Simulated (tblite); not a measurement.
# Geometry relaxation of C$_{3}$H$_{12}$FN$_{3}$Si (part 1 of 4)

The run: geometry relaxation of C$_{3}$H$_{12}$FN$_{3}$Si, SMILES NCC(CN)N[SiH2]F. Method and program: GFN2-xTB geometry optimisation, gas phase (tblite 0.8.0).

It belongs to a series of runs on one base structure; here: H on Si replaced by F.

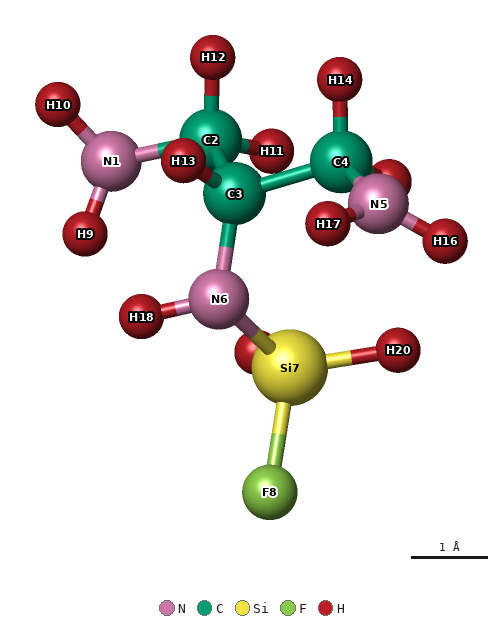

*The structure as given in the input (ball-and-stick view, seen at a tilt; atoms are numbered from 1 in the order of the input).*

## The input
```
{"job": {"kind": "relax", "xc": "GFN2-xTB", "basis": "xTB"}, "charge": 0, "multiplicity": 1}
N     -0.748900    -2.397200     0.201600
C     -0.923400    -1.131900    -0.474000
C     -0.559600     0.068800     0.376200
C     -0.803200     1.283800    -0.507000
N     -0.529900     2.532400     0.115400
N      0.729100     0.020300     0.966000
Si     2.093900    -0.099400    -0.163900
F      3.508000     0.096700     0.786100
H      0.061300    -2.472200     0.839600
H     -1.644000    -2.809600     0.576700
H     -0.423000    -1.092500    -1.473700
H     -2.015700    -1.032800    -0.696400
H     -1.314500     0.117300     1.210400
H     -1.863800     1.252700    -0.784400
H     -0.196000     1.133200    -1.420100
H      0.107400     3.169900    -0.357400
H     -0.604300     2.596400     1.130300
H      0.791900    -0.754200     1.684700
H      2.210600    -1.399000    -0.816400
H      2.118800     0.927900    -1.196800
```

The first line tells a small driver script what to run in tblite; the rest is the geometry in Å.

Machine: 1 CPU thread, shared host.

Command:
```bash
OMP_NUM_THREADS=1 python <driver script> task.json out
```

## Log
```
step      E/eV     max force
  0    -756.60642    2.414
  1    -756.91095    1.385
  2    -757.03179    0.904
  3    -757.10837    1.126
  4    -757.21757    0.787
  5    -757.25191    0.559
  6    -757.29654    0.482
  7    -757.31766    0.438
  8    -757.33664    0.342
  9    -757.35269    0.293
 10    -757.36813    0.308
 11    -757.38378    0.323
 12    -757.39765    0.277
 13    -757.40926    0.255
 14    -757.42257    0.345
 15    -757.43783    0.400
 16    -757.45350    0.327
 17    -757.46999    0.305
 18    -757.48452    0.298
 19    -757.49867    0.327
 20    -757.51035    0.318
 21    -757.52095    0.251
 22    -757.52774    0.207
 23    -757.53497    0.212
 24    -757.54080    0.185
 25    -757.54741    0.190
 26    -757.55393    0.221
 27    -757.56078    0.229
 28    -757.56759    0.209
 29    -757.57328    0.173
 30    -757.57838    0.157
 31    -757.58193    0.156
 32    -757.58550    0.154
 33    -757.58872    0.156
 34    -757.59201    0.154
 35    -757.59553    0.186
 36    -757.59856    0.169
 37    -757.60162    0.130
 38    -757.60406    0.111
 39    -757.60689    0.119
 40    -757.60893    0.125
 41    -757.61195    0.145
 42    -757.61512    0.204
 43    -757.61835    0.191
 44    -757.62035    0.235
 45    -757.62232    0.087
 46    -757.62359    0.068
 47    -757.62489    0.117
 48    -757.62601    0.123
 49    -757.62700    0.084
 50    -757.62768    0.081
 51    -757.62819    0.053
 52    -757.62856    0.046
 53    -757.62885    0.056
 54    -757.62907    0.040
 55    -757.62925    0.032
 56    -757.62944    0.049
 57    -757.62966    0.059
 58    -757.62988    0.058
 59    -757.63009    0.053
 60    -757.63030    0.035
 61    -757.63055    0.047
 62    -757.63094    0.074
 63    -757.63152    0.081
 64    -757.63235    0.065
 65    -757.63322    0.069
 66    -757.63397    0.058
 67    -757.63455    0.074
 68    -757.63498    0.059
 69    -757.63533    0.043
 70    -757.63558    0.035
 71    -757.63576    0.043
 72    -757.63593    0.035
 73    -757.63607    0.033
 74    -757.63617    0.029
 75    -757.63626    0.027
 76    -757.63638    0.037
 77    -757.63656    0.035
 78    -757.63672    0.033
 79    -757.63684    0.028
 80    -757.63697    0.030
 81    -757.63712    0.033
 82    -757.63728    0.030
 83    -757.63742    0.022
 84    -757.63751    0.019
 85    -757.63760    0.024
 86    -757.63770    0.028
 87    -757.63779    0.020
 88    -757.63787    0.018
 89    -757.63795    0.022
 90    -757.63804    0.032
 91    -757.63817    0.033
 92    -757.63831    0.027
 93    -757.63842    0.021
 94    -757.63850    0.022
 95    -757.63859    0.022
 96    -757.63867    0.018
 97    -757.63873    0.015
 98    -757.63878    0.019
 99    -757.63882    0.016
100    -757.63890    0.021
101    -757.63902    0.023
102    -757.63915    0.021
103    -757.63926    0.030
104    -757.63935    0.027
105    -757.63946    0.041
106    -757.63961    0.029
107    -757.63982    0.033
108    -757.64008    0.035
109    -757.64031    0.030
110    -757.64055    0.038
111    -757.64080    0.038
112    -757.64098    0.028
113    -757.64108    0.049
114    -757.64121    0.024
115    -757.64129    0.018
116    -757.64137    0.021
117    -757.64145    0.023
118    -757.64151    0.018
119    -757.64156    0.020
120    -757.64162    0.017
121    -757.64170    0.026
122    -757.64182    0.029
123    -757.64196    0.025
124    -757.64208    0.022
125    -757.64217    0.019
126    -757.64224    0.019
127    -757.64232    0.020
128    -757.64242    0.023
129    -757.64254    0.024
130    -757.64266    0.026
131    -757.64274    0.024
132    -757.64283    0.017
133    -757.64289    0.014
134    -757.64292    0.013
135    -757.64295    0.012
136    -757.64298    0.014
137    -757.64301    0.013
138    -757.64305    0.014
139    -757.64308    0.016
140    -757.64311    0.010
141    -757.64313    0.010
```

## Trajectory as extended XYZ (Å, eV, eV/Å), 41 of the 142 frames kept, from step=0 to step=141
```
20
Properties=species:S:1:pos:R:3:forces:R:3 step=0 energy=-756.60642
N    -0.7489   -2.3972    0.2016   -0.5630  -1.2390   0.1570
C    -0.9234   -1.1319   -0.4740   -1.2970  -0.6570  -0.2980
C    -0.5596    0.0688    0.3762   -1.4370   0.2180   0.6700
C    -0.8032    1.2838   -0.5070    0.3970  -0.0150  -0.1970
N    -0.5299    2.5324    0.1154    0.0070   1.2570   0.1190
N     0.7291    0.0203    0.9660    2.1670  -1.0630   0.0180
Si    2.0939   -0.0994   -0.1639    0.8020   0.2220   1.4890
F     3.5080    0.0967    0.7861   -1.8370  -0.2530  -1.0880
H     0.0613   -2.4722    0.8396   -0.9910   0.2270  -0.5110
H    -1.6440   -2.8096    0.5767    1.6690   0.8260  -0.2470
H    -0.4230   -1.0925   -1.4737    0.1210  -0.2500   0.7620
H    -2.0157   -1.0328   -0.6964    0.6490  -0.1410  -0.0270
H    -1.3145    0.1173    1.2104    0.4780  -0.0110  -0.3120
H    -1.8638    1.2527   -0.7844   -0.1640  -0.0670  -0.2240
H    -0.1960    1.1332   -1.4201   -0.3090   0.3750   0.2670
H     0.1074    3.1699   -0.3574   -0.1780  -0.5650   0.6530
H    -0.6043    2.5964    1.1303    0.3770  -0.1690  -0.8020
H     0.7919   -0.7542    1.6847   -0.1640   1.2430  -0.8680
H     2.2106   -1.3990   -0.8164    0.2000  -0.0680   0.1320
H     2.1188    0.9279   -1.1968    0.0750   0.1280   0.3070
20
Properties=species:S:1:pos:R:3:forces:R:3 step=4 energy=-757.21757
N    -0.7490   -2.4656    0.1256   -0.1920  -0.2810   0.2730
C    -0.9681   -1.1673   -0.4581   -0.1100   0.2810  -0.1620
C    -0.5707    0.0634    0.3902   -0.4570   0.0810  -0.0320
C    -0.8064    1.2946   -0.4973   -0.1390  -0.0270  -0.1670
N    -0.6015    2.5976    0.0897   -0.1330   0.3880   0.0310
N     0.7774   -0.0169    0.9023   -0.3640   0.0360   0.1990
Si    2.1184   -0.1087   -0.1531   -0.3890  -0.2100  -0.5130
F     3.4078    0.0841    0.7425    0.5570   0.0810   0.5500
H    -0.0038   -2.4495    0.8112    0.2050   0.0270  -0.1000
H    -1.5801   -2.7775    0.6087   -0.1010  -0.0900   0.1280
H    -0.4065   -1.1254   -1.3889    0.2530   0.0170  -0.2060
H    -2.0214   -1.0555   -0.7162   -0.0840  -0.1140  -0.0470
H    -1.2846    0.1235    1.2297    0.2700   0.0470   0.1140
H    -1.8614    1.2513   -0.8056   -0.0650  -0.0620  -0.0220
H    -0.2124    1.1750   -1.4034    0.0690   0.1190  -0.0360
H     0.1493    3.1475   -0.3116    0.0530  -0.3990   0.2390
H    -0.5541    2.5815    1.0981    0.1900  -0.0710  -0.0680
H     0.7934   -0.6830    1.6657    0.1830   0.1910   0.1040
H     2.2408   -1.3930   -0.7926    0.2320  -0.4250  -0.1750
H     2.1276    0.9345   -1.1399    0.0230   0.4120  -0.1110
20
Properties=species:S:1:pos:R:3:forces:R:3 step=7 energy=-757.31766
N    -0.7622   -2.4854    0.1213   -0.1240   0.3540   0.2270
C    -0.9826   -1.1671   -0.4649   -0.0170  -0.1770  -0.0570
C    -0.5971    0.0672    0.3854    0.0640   0.0250  -0.0180
C    -0.8234    1.3047   -0.5039   -0.0880   0.0940  -0.0060
N    -0.6403    2.6313    0.0835    0.0910  -0.2400   0.1050
N     0.7588   -0.0166    0.8854    0.2000   0.0290  -0.1570
Si    2.1068   -0.1264   -0.1823    0.2760   0.0510   0.2160
F     3.4066    0.0837    0.7663   -0.3800  -0.0920  -0.1510
H    -0.0007   -2.4431    0.7924    0.1300  -0.0680  -0.1440
H    -1.5817   -2.7825    0.6358   -0.0800  -0.0380   0.0810
H    -0.3813   -1.1328   -1.3795   -0.0280   0.0500  -0.0390
H    -2.0365   -1.0741   -0.7305    0.0120  -0.0760  -0.1300
H    -1.2605    0.1313    1.2543   -0.1060   0.0450   0.0790
H    -1.8696    1.2470   -0.8166   -0.1680   0.0340  -0.0970
H    -0.2107    1.1989   -1.4017   -0.0270   0.0550   0.0270
H     0.1749    3.1088   -0.2810    0.0740  -0.1710   0.0000
H    -0.5233    2.5707    1.0875   -0.0380  -0.0590   0.0360
H     0.8111   -0.6479    1.6770    0.0350   0.1990   0.0280
H     2.2738   -1.4306   -0.8019    0.1520  -0.0720  -0.0600
H     2.1328    0.9735   -1.1297    0.0220   0.0560   0.0600
20
Properties=species:S:1:pos:R:3:forces:R:3 step=11 energy=-757.38378
N    -0.7941   -2.4565    0.1572    0.0520  -0.2200  -0.1010
C    -0.9974   -1.1726   -0.4706   -0.0190   0.1470   0.0820
C    -0.6096    0.0732    0.3777   -0.0760  -0.0280  -0.0630
C    -0.8566    1.3119   -0.5096    0.0330  -0.1110   0.0060
N    -0.6408    2.6184    0.0970    0.1260  -0.0340   0.0680
N     0.7660   -0.0114    0.8413   -0.1800   0.0280  -0.0320
Si    2.1222   -0.1407   -0.2044   -0.2170  -0.0570  -0.2200
F     3.3634    0.0675    0.7822    0.2290  -0.0230   0.2270
H     0.0277   -2.4511    0.7490   -0.0150  -0.0300  -0.0060
H    -1.5959   -2.7831    0.6807    0.0590   0.1970   0.1270
H    -0.3715   -1.1337   -1.3745   -0.0720  -0.0620   0.0870
H    -2.0443   -1.1034   -0.7726    0.0420   0.0530  -0.0310
H    -1.2534    0.1445    1.2722    0.0500  -0.0320  -0.1940
H    -1.9040    1.2549   -0.8425    0.0740   0.0820   0.0750
H    -0.2223    1.2283   -1.3949   -0.1230  -0.0740  -0.0500
H     0.2089    3.0404   -0.2566    0.0510  -0.0190  -0.0180
H    -0.5129    2.5438    1.0979   -0.1360  -0.0970   0.1140
H     0.8325   -0.5682    1.6866    0.0090   0.1820  -0.0610
H     2.3334   -1.4568   -0.8165    0.0640   0.1840  -0.0060
H     2.1437    1.0053   -1.1027    0.0490  -0.0860  -0.0030
20
Properties=species:S:1:pos:R:3:forces:R:3 step=14 energy=-757.42257
N    -0.8086   -2.4609    0.1619   -0.0390  -0.0790  -0.0390
C    -1.0108   -1.1707   -0.4631   -0.0100  -0.2420  -0.1770
C    -0.6226    0.0712    0.3630   -0.0980  -0.0330  -0.0560
C    -0.8747    1.3069   -0.5107    0.0510   0.1200  -0.0770
N    -0.6199    2.5963    0.1160    0.0090   0.0210   0.0020
N     0.7558   -0.0040    0.7967   -0.0200   0.0370   0.1020
Si    2.1198   -0.1512   -0.2286    0.1200   0.1380   0.2920
F     3.3405    0.0471    0.8096   -0.0540  -0.0620  -0.0150
H     0.0409   -2.4625    0.7151   -0.0410  -0.0300  -0.0030
H    -1.5929   -2.7490    0.7349    0.0930   0.1700   0.1120
H    -0.3769   -1.1451   -1.3539    0.0990  -0.0430  -0.1140
H    -2.0442   -1.1152   -0.8072   -0.0600   0.0830   0.1180
H    -1.2486    0.1490    1.2583   -0.1030  -0.0310   0.0590
H    -1.9194    1.2753   -0.8492   -0.0140   0.0550   0.1550
H    -0.2508    1.2365   -1.3995   -0.0120  -0.1290  -0.1680
H     0.2421    2.9910   -0.2403    0.0280  -0.0140   0.1680
H    -0.5280    2.5090    1.1218   -0.0350  -0.0400  -0.0440
H     0.8466   -0.4801    1.6834   -0.0060   0.0700   0.0340
H     2.3863   -1.4451   -0.8281    0.0290  -0.0770  -0.1370
H     2.1603    1.0123   -1.0834    0.0630   0.0850  -0.2130
20
Properties=species:S:1:pos:R:3:forces:R:3 step=18 energy=-757.48452
N    -0.8407   -2.4856    0.1657   -0.0970   0.1750   0.1520
C    -1.0273   -1.2065   -0.4898    0.0970   0.1960   0.0130
C    -0.6557    0.0551    0.3278    0.2050  -0.0030   0.0410
C    -0.8948    1.3106   -0.5310   -0.0900  -0.1390   0.0290
N    -0.5842    2.5604    0.1433    0.0420   0.0660  -0.1780
N     0.7328    0.0179    0.7473    0.1310  -0.1280   0.1690
Si    2.1337   -0.1384   -0.2267    0.0160   0.0100  -0.2160
F     3.3073   -0.0006    0.8668    0.0060   0.0350   0.0590
H     0.0517   -2.4920    0.6535   -0.0020  -0.0340  -0.1100
H    -1.5664   -2.6440    0.8584    0.0200   0.0320  -0.0010
H    -0.3636   -1.1822   -1.3579   -0.0350  -0.1350  -0.1400
H    -2.0601   -1.1168   -0.8344    0.0360  -0.1140   0.0370
H    -1.2710    0.1423    1.2365   -0.0340  -0.1250  -0.1240
H    -1.9521    1.3292   -0.8170   -0.0850   0.0070   0.0290
H    -0.3074    1.2166   -1.4490   -0.0600   0.0750   0.0670
H     0.3152    2.9103   -0.1646    0.0250  -0.0460   0.2430
H    -0.5658    2.4386    1.1515    0.0440   0.0090  -0.1620
H     0.8623   -0.3153    1.6930   -0.1140   0.0140  -0.0130
H     2.4732   -1.4181   -0.8745   -0.1730   0.2260   0.0880
H     2.2076    1.0292   -1.1020    0.0670  -0.1220   0.0200
20
Properties=species:S:1:pos:R:3:forces:R:3 step=21 energy=-757.52095
N    -0.8610   -2.4714    0.1825   -0.0420  -0.0270  -0.0070
C    -1.0197   -1.2080   -0.5060    0.0060   0.0350   0.0510
C    -0.6444    0.0469    0.3158   -0.0680   0.0690  -0.0990
C    -0.9073    1.3017   -0.5381    0.0360   0.1050   0.0340
N    -0.5702    2.5470    0.1349    0.0840   0.1170  -0.0120
N     0.7425    0.0158    0.7435   -0.1310  -0.0350  -0.0160
Si    2.1462   -0.1215   -0.2308   -0.1340   0.0120   0.1090
F     3.2924   -0.0175    0.8942    0.0680   0.0790   0.0400
H     0.0542   -2.5118    0.6149    0.1190  -0.0380  -0.0100
H    -1.5536   -2.5865    0.9155    0.0010   0.0900  -0.0200
H    -0.3627   -1.2182   -1.3864   -0.1430  -0.0800   0.0800
H    -2.0613   -1.1259   -0.8327    0.1170  -0.0080  -0.0330
H    -1.2915    0.1179    1.2089    0.1830  -0.1200  -0.1230
H    -1.9760    1.3537   -0.7892    0.0800  -0.1270   0.0360
H    -0.3410    1.2095   -1.4688   -0.0790   0.0920   0.0330
H     0.3585    2.8771   -0.0998    0.0290  -0.1610  -0.0300
H    -0.5821    2.4113    1.1398   -0.0960   0.0330  -0.0020
H     0.8520   -0.2532    1.7085    0.0210  -0.0380   0.0330
H     2.4802   -1.3770   -0.8885   -0.1060  -0.0900  -0.0360
H     2.2395    1.0208   -1.1212    0.0540   0.0920  -0.0280
20
Properties=species:S:1:pos:R:3:forces:R:3 step=25 energy=-757.54741
N    -0.8733   -2.4649    0.1983   -0.0050  -0.0170   0.0290
C    -1.0171   -1.2138   -0.5127   -0.0110  -0.0410  -0.0710
C    -0.6426    0.0473    0.2891    0.0470  -0.0810   0.0730
C    -0.9130    1.3153   -0.5398   -0.0060  -0.0690  -0.0230
N    -0.5505    2.5522    0.1322    0.0680  -0.0740   0.0290
N     0.7327    0.0086    0.7385    0.1030   0.0160  -0.0100
Si    2.1433   -0.1062   -0.2200    0.0960  -0.0130  -0.1160
F     3.2829   -0.0157    0.9181   -0.0170   0.0680  -0.0460
H     0.0663   -2.5365    0.5762   -0.0270  -0.0300   0.0280
H    -1.5388   -2.5206    0.9635    0.0970   0.0190   0.0110
H    -0.3808   -1.2625   -1.3966    0.0990   0.0010  -0.0890
H    -2.0514   -1.1333   -0.8435   -0.1220   0.0270  -0.0370
H    -1.2817    0.0801    1.1776   -0.0760   0.0500   0.1260
H    -1.9849    1.3522   -0.7606   -0.0410   0.0200   0.0210
H    -0.3805    1.2269   -1.4857    0.0400   0.1040  -0.0750
H     0.4112    2.8131   -0.0554    0.0140  -0.1180  -0.0250
H    -0.6161    2.3996    1.1334   -0.0910   0.1640   0.0290
H     0.8459   -0.2014    1.7192   -0.0460  -0.0190  -0.0560
H     2.4669   -1.3597   -0.9039   -0.1230   0.0110   0.0680
H     2.2762    1.0298   -1.1311    0.0010  -0.0180   0.1360
```

Cost: the GFN2-xTB geometry optimisation behind this (20 atoms in its input) took 1.1 s of wall time on one thread of Arm Neoverse V1, with a peak memory of 0.18 GiB. The machine was shared, so the time is rough.
